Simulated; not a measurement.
A series of calculations on SiNH7O

## 1. Relaxation

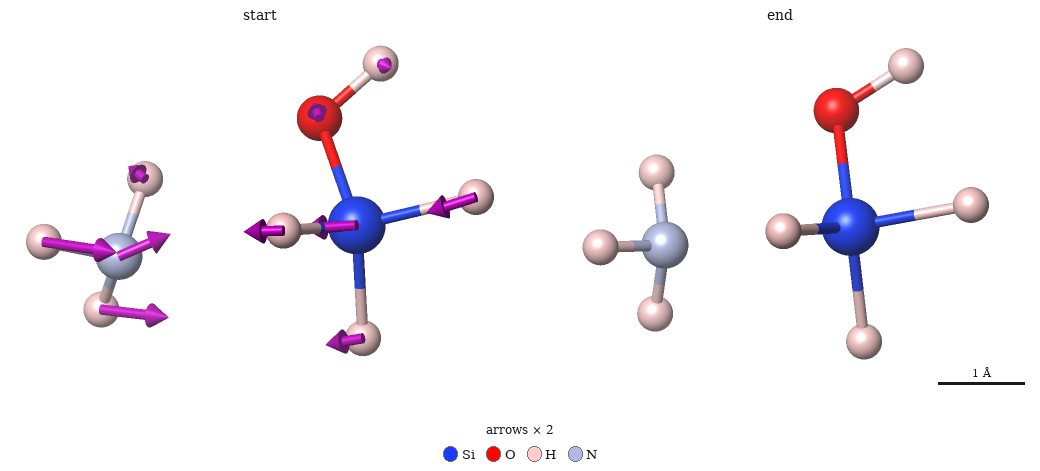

The structure of SiNH7O before (left) and after (right) a relaxation, at one scale. The purple arrows give the displacements, magnified 2 times.

A ball-and-stick model, seen at a tilt.

The run was meant to prepare an end point of a later path (reaction) calculation, from a guessed geometry; whether the relaxed structure still is that end point isn't judged here.

Method: RKS PBE0/6-31G*.

Input
```yaml
crystal:
  periodic: [false, false, false]
  atoms:
    - { symbol: Si, position_ang: [-0.245056, 0.213551, 0.008296] }
    - { symbol: O, position_ang: [-0.344314, -0.002867, 1.671611] }
    - { symbol: H, position_ang: [-0.949467, 0.624008, 2.083102] }
    - { symbol: H, position_ang: [1.124571, 0.564271, -0.442875] }
    - { symbol: H, position_ang: [-1.122996, 1.3947, -0.294158] }
    - { symbol: H, position_ang: [-0.791, -0.934685, -0.758544] }
    - { symbol: "N", position_ang: [1.418387, -2.115069, 0.956938] }
    - { symbol: H, position_ang: [1.11098, -3.080602, 0.885032] }
    - { symbol: H, position_ang: [2.428244, -2.130035, 1.067003] }
    - { symbol: H, position_ang: [1.019652, -1.734771, 1.832895] }
basis:
  gaussian: { orbitals: "6-31G*" }
hamiltonian:
  xc: pbe0
relax:
  f_tol: 0.03
  max_steps: 50
```

Launched with:
```bash
dft run input.yaml --threads 1 --pin off --max-ram 2048MiB --backend cpu --events-out ev --progress --plain --runs-dir out
```

Q: Summarise the run.

A: H9 moves most after the best rigid fit: 0.50 Å. By element the largest moves are H 0.50 Å, Si 0.34 Å, N 0.34 Å, O 0.14 Å. Near-neighbour distances that change, for instance: Si1–N7 3.015 → 2.364 Å, N7–H10 1.035 → 1.016 Å, Si1–H5 1.502 → 1.520 Å, Si1–O2 1.680 → 1.692 Å. Among the angles between lasting bonds that change: O2–Si1–H5 105.4° → 99.0°, O2–Si1–H4 112.7° → 118.5°, H4–Si1–H5 107.0° → 101.6°. The energy falls by 10.5 kJ/mol in 8 geometry steps. Largest force component: 0.63 eV/Å at the start, 0.012 eV/Å at the end.

Limits of the set-up: the start holds two separate molecules, 2.2 Å apart at their closest, whose relative position is a soft coordinate and is computed without a dispersion correction.

## 2. Relaxation

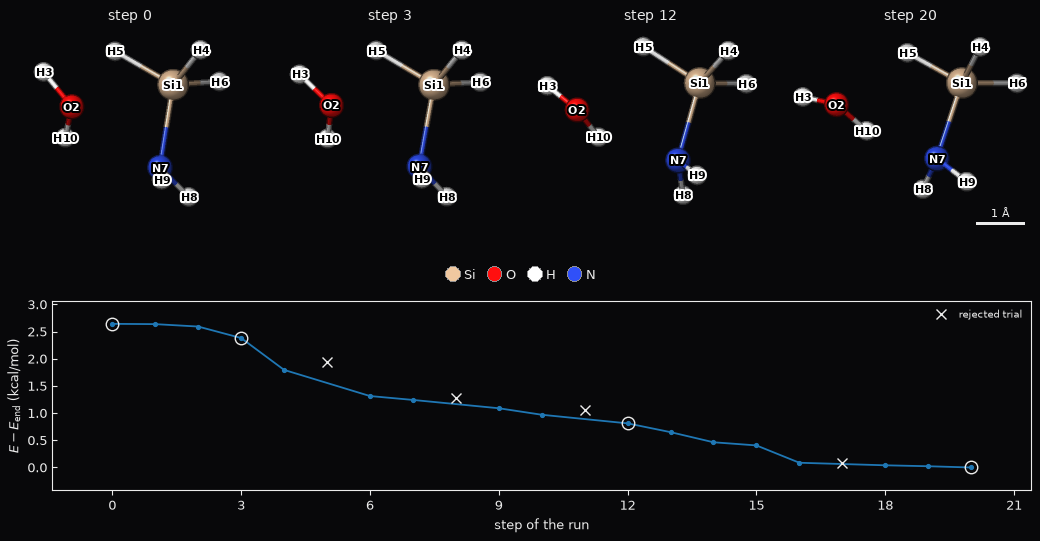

Frames of a relaxation of SiNH$_{7}$O, marked on the history of the run. The picture is a ball-and-stick view, seen at a tilt.

The run was meant to prepare an end point of a later path (reaction) calculation, from a guessed geometry; whether the relaxed structure still is that end point isn't judged here.

Level of theory: RKS PBE0/6-31G*.

The input:
```yaml
crystal:
  periodic: [false, false, false]
  atoms:
    - { symbol: Si, position_ang: [0.147486, -0.543125, -0.336375] }
    - { symbol: O, position_ang: [0.462561, 0.159798, 2.441954] }
    - { symbol: H, position_ang: [-0.298877, 0.7438, 2.568754] }
    - { symbol: H, position_ang: [1.07265, 0.607651, -0.511476] }
    - { symbol: H, position_ang: [-1.158627, -0.052194, 0.188259] }
    - { symbol: H, position_ang: [-0.147443, -1.118652, -1.684836] }
    - { symbol: "N", position_ang: [0.827796, -1.884532, 0.636225] }
    - { symbol: H, position_ang: [1.006511, -2.73184, 0.110582] }
    - { symbol: H, position_ang: [1.658931, -1.634562, 1.160505] }
    - { symbol: H, position_ang: [0.078011, -0.747845, 2.435707] }
basis:
  gaussian: { orbitals: "6-31G*" }
hamiltonian:
  xc: pbe0
relax:
  f_tol: 0.03
  max_steps: 50
```

Command:
```bash
dft run input.yaml --threads 1 --pin off --max-ram 2048MiB --backend cpu --events-out ev --progress --plain --runs-dir out
```

Describe the path.

The largest move after the best rigid fit is that of H8, 0.98 Å. By element the largest moves are H 0.98 Å, O 0.39 Å, N 0.24 Å, Si 0.21 Å. Near-neighbour distances that change, for instance: Si1–N7 1.791 → 1.755 Å, O2–H10 0.986 → 0.977 Å, Si1–H4 1.487 → 1.483 Å, Si1–H5 1.491 → 1.487 Å. Among the angles between lasting bonds that change: H6–Si1–N7 106.0° → 114.7°, H4–Si1–N7 114.0° → 107.4°, H5–Si1–N7 112.9° → 107.3°. Among other motions, groups turn about Si1–N7 by about 65°. Over 16 accepted moves (20 points after the start) the energy falls by 2.64 kcal/mol. Largest force component: 0.67 eV/Å at the start, 0.018 eV/Å at the end. The line search rejected the trial steps at points 5, 8, 11, 17 of the run, counted from 0. Cost: 42 s on 1 thread of Arm Neoverse V2, on a shared host, peak memory 0.13 GiB. From step 0 to 3: H3 moves most (0.10 Å), energy −0.26 kcal/mol. From step 3 to 12: H8 moves most (0.50 Å), energy −1.57 kcal/mol. From step 12 to 20: H8 moves most (0.44 Å), energy −0.81 kcal/mol.

```json
{"step": "0", "E − E(0), kcal/mol": "0.00", "largest force component, eV/Å": "0.6694", "note": ""}
{"step": "1", "E − E(0), kcal/mol": "-0.01", "largest force component, eV/Å": "1.1677", "note": ""}
{"step": "2", "E − E(0), kcal/mol": "-0.05", "largest force component, eV/Å": "1.3289", "note": ""}
{"step": "3", "E − E(0), kcal/mol": "-0.26", "largest force component, eV/Å": "0.7233", "note": ""}
{"step": "4", "E − E(0), kcal/mol": "-0.85", "largest force component, eV/Å": "0.3613", "note": ""}
{"step": "5", "E − E(0), kcal/mol": "-0.70", "largest force component, eV/Å": "1.1061", "note": "rejected"}
{"step": "6", "E − E(0), kcal/mol": "-1.33", "largest force component, eV/Å": "0.0428", "note": ""}
{"step": "7", "E − E(0), kcal/mol": "-1.40", "largest force component, eV/Å": "0.0443", "note": ""}
{"step": "8", "E − E(0), kcal/mol": "-1.36", "largest force component, eV/Å": "0.6154", "note": "rejected"}
{"step": "9", "E − E(0), kcal/mol": "-1.55", "largest force component, eV/Å": "0.0738", "note": ""}
{"step": "10", "E − E(0), kcal/mol": "-1.67", "largest force component, eV/Å": "0.1987", "note": ""}
{"step": "11", "E − E(0), kcal/mol": "-1.58", "largest force component, eV/Å": "0.6395", "note": "rejected"}
{"step": "12", "E − E(0), kcal/mol": "-1.83", "largest force component, eV/Å": "0.1677", "note": ""}
{"step": "13", "E − E(0), kcal/mol": "-1.99", "largest force component, eV/Å": "0.1062", "note": ""}
{"step": "14", "E − E(0), kcal/mol": "-2.18", "largest force component, eV/Å": "0.1609", "note": ""}
{"step": "15", "E − E(0), kcal/mol": "-2.24", "largest force component, eV/Å": "0.4931", "note": ""}
{"step": "16", "E − E(0), kcal/mol": "-2.56", "largest force component, eV/Å": "0.1840", "note": ""}
{"step": "17", "E − E(0), kcal/mol": "-2.56", "largest force component, eV/Å": "0.1021", "note": "rejected"}
{"step": "18", "E − E(0), kcal/mol": "-2.60", "largest force component, eV/Å": "0.0755", "note": ""}
{"step": "19", "E − E(0), kcal/mol": "-2.62", "largest force component, eV/Å": "0.0978", "note": ""}
{"step": "20", "E − E(0), kcal/mol": "-2.64", "largest force component, eV/Å": "0.0179", "note": ""}
```

Limits of the set-up: the start holds two separate molecules, 2.2 Å apart at their closest, whose relative position is a soft coordinate and is computed without a dispersion correction.

## 3. Path

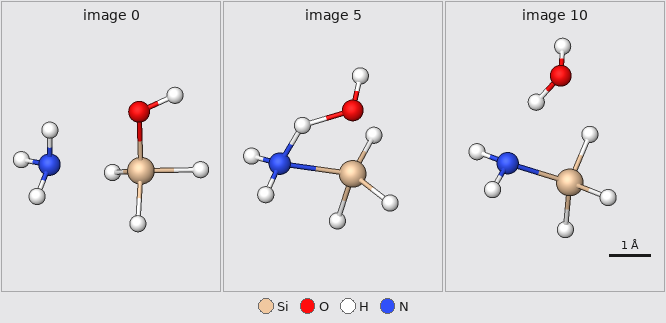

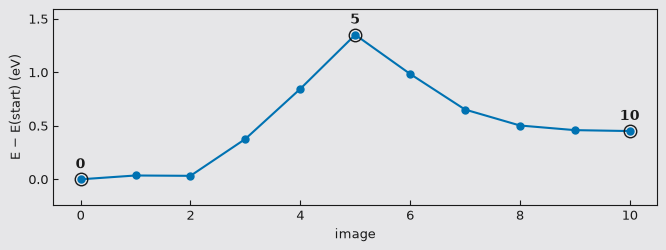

NEB run on SiNH7O, made up at the start of SiH₄O and NH$_{3}$. Images are numbered from 0 (start) to 10 (end). The picture is a ball-and-stick view, seen at a tilt.

Theory: RKS PBE0/6-31G*. Set-up: 9 movable images; climbing image; force threshold 0.03 eV/Å; iteration limit 60; starting path through a guess of the saddle point.

**What happens along the path, and what is the barrier?**

Breaking: H–N (1.02 → 1.97 Å), O–Si (1.69 → 3.46 Å). Forming: H–O (2.27 → 0.98 Å), N–Si (2.36 → 1.76 Å). Forward barrier 1.35 eV, backward barrier 0.90 eV, with image 5 at the top; the reaction energy is +0.45 eV. The band converged in 23 iterations, with a climbing image at the top.

Cost: 6.3 min on 1 thread of Arm Neoverse V2, on a shared host, peak memory 0.12 GiB.
